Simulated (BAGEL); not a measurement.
# doublet CH5AlFS at 4 levels

Aim: a comparison of 4 runs (UHF/STO-3G, ROHF/6-31G*, UHF/6-31G*, ROHF/def2-SVP) of doublet CH5AlFS. 

The calculation is run with BAGEL 1.2.2.

2 further runs of the same task are left out: 2 set aside as unsound or not needed.

**1. The structure to begin with**

The species is CH5AlFS (9 atoms), meant as a doublet with charge 0. SMILES of the parent species: `C[S][AlH2-][F]`. The shape comes from GFN2-xTB, which is rough for such elements, and wasn't checked as a minimum. This is one conformer, not always the lowest. That shape belongs to the parent species and isn't relaxed for this state.

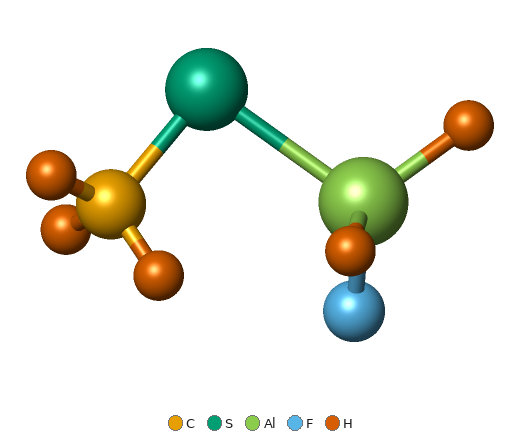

Viewed from a chosen angle; carbon amber, sulfur teal, aluminium green, fluorine blue, hydrogen orange.

**2. A single-point energy at UHF/STO-3G (density fitting with qzvpp-jkfit) (run 1)**

input.json reads:

```json
{ "bagel" : [

{
  "title" : "molecule",
  "basis" : "sto-3g",
  "df_basis" : "qzvpp-jkfit",
  "angstrom" : true,
  "geometry" : [
    { "atom" : "C", "xyz" : [   -0.118560,    1.138470,   -0.963910 ] },
    { "atom" : "S", "xyz" : [    1.354560,    0.140830,   -0.573840 ] },
    { "atom" : "Al", "xyz" : [    0.213160,   -1.150150,    0.956250 ] },
    { "atom" : "F", "xyz" : [   -1.091660,   -1.903770,    0.191440 ] },
    { "atom" : "H", "xyz" : [   -0.473210,    0.885550,   -1.961100 ] },
    { "atom" : "H", "xyz" : [   -0.902190,    0.939980,   -0.229240 ] },
    { "atom" : "H", "xyz" : [    0.155490,    2.191340,   -0.930160 ] },
    { "atom" : "H", "xyz" : [    1.242800,   -2.172090,    1.553170 ] },
    { "atom" : "H", "xyz" : [   -0.380380,   -0.070160,    1.957390 ] }
  ]
},
{
  "title" : "uhf",
  "nopen" : 1
},
{
  "title" : "print",
  "file" : "orbitals.molden",
  "orbitals" : true
}

]}
```

The run is started by

```console
$ BAGEL_NUM_THREADS=1 BAGEL input.json > input.out
```

Output:

```text
* using 1 threads per process

  ===============================================================
  ===============================================================

  *** Geometry ***

  { "atom" : "C", "xyz" : [     -0.224046,      2.151397,     -1.821526 ] },
  { "atom" : "S", "xyz" : [      2.559747,      0.266130,     -1.084400 ] },
  { "atom" : "Al", "xyz" : [      0.402814,     -2.173469,      1.807051 ] },
[... 5 lines of this table left out ...]
  { "atom" : "H", "xyz" : [     -0.718814,     -0.132583,      3.698931 ] },

  Number of auxiliary basis functions:      498

  Since a DF basis is specified, we compute 2- and 3-index integrals:
    o Being stored without compression. Storage requirement is 0.004 GB

  Number of basis functions:       33
  Number of electrons      :       49

    * METHOD: MOLECULE                             0.18

  *** Open-shell HF ***

  === Nuclear Repulsion ===
   208.6636904683

      * DIIS with orbital gradients will be used.

  === UHF iteration (sto-3g) ===
      0       -770.44761800          0.02726203           0.06
      1       -770.54185425          0.00621374           0.06
      2       -770.54713240          0.00181799           0.06
[... 16 lines of this table left out ...]
     19       -770.54796190          0.00000001           0.06
    * SCF iteration converged.

    * S^2 (UHF) is 0.7560

    * Permanent dipole moment:
           (   -0.817730,    -1.530240,     1.392818) a.u.

    * METHOD: UHF                                  1.27

    * METHOD: PRINT                                0.00

  ===============================================================
```

It took 1.6 s on 1 thread of Arm Neoverse V2, shared host.

**3. A single-point energy at ROHF/6-31G(d) (density fitting with qzvpp-jkfit, spherical functions) (run 2)**

input.json reads:

```json
{ "bagel": [

{
  "title": "molecule",
  "basis": "6-31gs.json",
  "df_basis": "qzvpp-jkfit",
  "angstrom": true,
  "geometry": [
    { "atom": "C", "xyz": [      -0.118560,       1.138470,      -0.963910 ] },
    { "atom": "S", "xyz": [       1.354560,       0.140830,      -0.573840 ] },
    { "atom": "Al", "xyz": [       0.213160,      -1.150150,       0.956250 ] },
    { "atom": "F", "xyz": [      -1.091660,      -1.903770,       0.191440 ] },
    { "atom": "H", "xyz": [      -0.473210,       0.885550,      -1.961100 ] },
    { "atom": "H", "xyz": [      -0.902190,       0.939980,      -0.229240 ] },
    { "atom": "H", "xyz": [       0.155490,       2.191340,      -0.930160 ] },
    { "atom": "H", "xyz": [       1.242800,      -2.172090,       1.553170 ] },
    { "atom": "H", "xyz": [      -0.380380,      -0.070160,       1.957390 ] }
  ]
},

{ "title": "rohf", "nopen": 1 },

{ "title": "print", "file": "orbitals.molden", "orbitals": true }

]}
```

The basis set 6-31G* is read from a file made from the Basis Set Exchange's data (not shown).

The run is started by

```console
$ BAGEL_NUM_THREADS=1 BAGEL input.json > input.out
```

Output:

```text
* using 1 threads per process

  ===============================================================
  ===============================================================

  *** Geometry ***

  { "atom" : "C", "xyz" : [     -0.224046,      2.151397,     -1.821526 ] },
  { "atom" : "S", "xyz" : [      2.559747,      0.266130,     -1.084400 ] },
  { "atom" : "Al", "xyz" : [      0.402814,     -2.173469,      1.807051 ] },
[... 5 lines of this table left out ...]
  { "atom" : "H", "xyz" : [     -0.718814,     -0.132583,      3.698931 ] },

  Number of auxiliary basis functions:      498

  Since a DF basis is specified, we compute 2- and 3-index integrals:
    o Being stored without compression. Storage requirement is 0.022 GB

  Number of basis functions:       74
  Number of electrons      :       49

    * METHOD: MOLECULE                             0.24

  *** Open-shell HF ***

  === Nuclear Repulsion ===
   208.6636904683

      * DIIS with orbital gradients will be used.

  === ROHF iteration (6-31gs.json) ===
      0       -779.46534637          0.03782678           0.15
      1       -779.59590321          0.02360108           0.15
      2       -779.63583123          0.01452309           0.15
[... 20 lines of this table left out ...]
     23       -779.65934373          0.00000001           0.15
    * SCF iteration converged.

    * S^2 (ROHF) is 0.7500

    * Permanent dipole moment:
           (   -0.759999,    -1.859460,     1.461328) a.u.

    * METHOD: ROHF                                 3.84

    * METHOD: PRINT                                0.01

  ===============================================================
```

Wall time 4.5 s (1 thread of Arm Neoverse V2, shared host); peak memory 0.11 GiB.

Run 3 isn't shown in full; the table further down has it.

**4. A single-point energy at ROHF/def2-SVP (density fitting with qzvpp-jkfit) (run 4)**

input.json reads:

```json
{ "bagel" : [

{
  "title" : "molecule",
  "basis" : "svp",
  "df_basis" : "qzvpp-jkfit",
  "angstrom" : true,
  "geometry" : [
    { "atom" : "C", "xyz" : [   -0.118560,    1.138470,   -0.963910 ] },
    { "atom" : "S", "xyz" : [    1.354560,    0.140830,   -0.573840 ] },
    { "atom" : "Al", "xyz" : [    0.213160,   -1.150150,    0.956250 ] },
    { "atom" : "F", "xyz" : [   -1.091660,   -1.903770,    0.191440 ] },
    { "atom" : "H", "xyz" : [   -0.473210,    0.885550,   -1.961100 ] },
    { "atom" : "H", "xyz" : [   -0.902190,    0.939980,   -0.229240 ] },
    { "atom" : "H", "xyz" : [    0.155490,    2.191340,   -0.930160 ] },
    { "atom" : "H", "xyz" : [    1.242800,   -2.172090,    1.553170 ] },
    { "atom" : "H", "xyz" : [   -0.380380,   -0.070160,    1.957390 ] }
  ]
},
{
  "title" : "rohf",
  "charge" : 0,
  "nopen" : 1
},
{
  "title" : "print",
  "file" : "orbitals.molden",
  "orbitals" : true
}

]}
```

The run is started by

```console
$ BAGEL_NUM_THREADS=1 BAGEL input.json > input.out
```

Output:

```text
* using 1 threads per process

  ===============================================================
  ===============================================================

  *** Geometry ***

  { "atom" : "C", "xyz" : [     -0.224046,      2.151397,     -1.821526 ] },
  { "atom" : "S", "xyz" : [      2.559747,      0.266130,     -1.084400 ] },
  { "atom" : "Al", "xyz" : [      0.402814,     -2.173469,      1.807051 ] },
[... 5 lines of this table left out ...]
  { "atom" : "H", "xyz" : [     -0.718814,     -0.132583,      3.698931 ] },

  Number of auxiliary basis functions:      498

  Since a DF basis is specified, we compute 2- and 3-index integrals:
    o Being stored without compression. Storage requirement is 0.032 GB

  Number of basis functions:       89
  Number of electrons      :       49

    * METHOD: MOLECULE                             0.24

  *** Open-shell HF ***

  === Nuclear Repulsion ===
   208.6636904683

      * DIIS with orbital gradients will be used.

  === ROHF iteration (svp) ===
      0       -779.18505611          0.03199497           0.19
      1       -779.31767803          0.01994216           0.19
      2       -779.35944001          0.01218829           0.19
[... 19 lines of this table left out ...]
     22       -779.38413122          0.00000001           0.18
    * SCF iteration converged.

    * S^2 (ROHF) is 0.7500

    * Permanent dipole moment:
           (   -0.758064,    -1.912103,     1.515849) a.u.

    * METHOD: ROHF                                 4.47

    * METHOD: PRINT                                0.01

  ===============================================================
```

Wall time 5.1 s (1 thread of Arm Neoverse V2, shared host); peak memory 0.13 GiB.

**5. All runs side by side**

| run | level | energy (Eh) | dipole moment (D) | ⟨S²⟩ | wall time |
| --- | --- | --- | --- | --- | --- |
| 1 | UHF/STO-3G (density fitting with qzvpp-jkfit) | -770.547962 | 5.66 | 0.756 | 1.6 s |
| 2 | ROHF/6-31G* (density fitting with qzvpp-jkfit, spherical functions) | -779.659344 | 6.31 | 0.750 | 4.5 s |
| 3 | UHF/6-31G* (density fitting with qzvpp-jkfit, spherical functions) | -779.663825 | 6.31 | 0.760 | 4.5 s |
| 4 | ROHF/def2-SVP (density fitting with qzvpp-jkfit) | -779.384131 | 6.49 | 0.750 | 5.1 s |

**6. Results**

```
            quantity          value
 run 4: total energy  -779.38413 Eh
run 4: dipole moment         6.49 D
         run 4: ⟨S²⟩          0.750
```

In words: The dipole moment (its size) runs from 5.66 D (UHF/STO-3G) to 6.49 D (ROHF/def2-SVP). The two ends differ in method and basis. In run 1 the basis is minimal, so the values are rough. All runs together took 16 s, the longest 5.1 s.
